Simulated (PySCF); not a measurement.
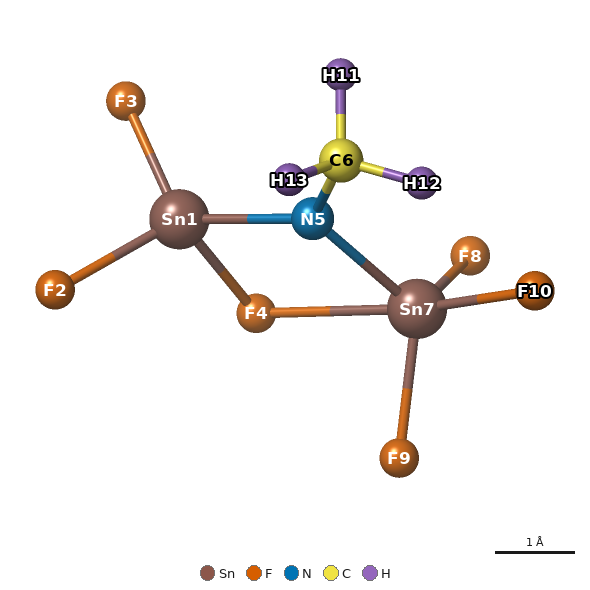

The geometry was computed by an optimisation with PBE0-D3(BJ)/def2-SVP. No frequency run is at hand to confirm it as a minimum.

**Describe the coordination of atom 7.**

Sn7 has 5 neighbours (F4 at 2.38, N5 at 2.04, F8 at 1.91, F9 at 1.91, F10 at 1.93 Å); the arrangement is trigonal bipyramidal.

**Describe the coordination of atom 5.**

N5 has 3 neighbours (Sn1 at 1.97, C6 at 1.46, Sn7 at 2.04 Å); the arrangement is trigonal planar.

**How are the neighbours of atom 4 arranged?**

F4 has 2 neighbours (Sn1 at 1.98, Sn7 at 2.38 Å); the arrangement is bent.

**How are the neighbours of atom 6 arranged?**

C6 has 4 neighbours (N5 at 1.46, H11 at 1.10, H12 at 1.10, H13 at 1.10 Å); the arrangement is tetrahedral.

**What is the dihedral angle Sn1–N5–Sn7–F8?**

71° in size, that is gauche.

Time and hardware: the PBE0-D3(BJ)/def2-SVP geometry optimisation behind this (13 atoms in its input) took 9.5 min of wall time on one thread of Arm Neoverse V2, with a peak memory of 0.86 GiB. The host was shared, so the time is rough.
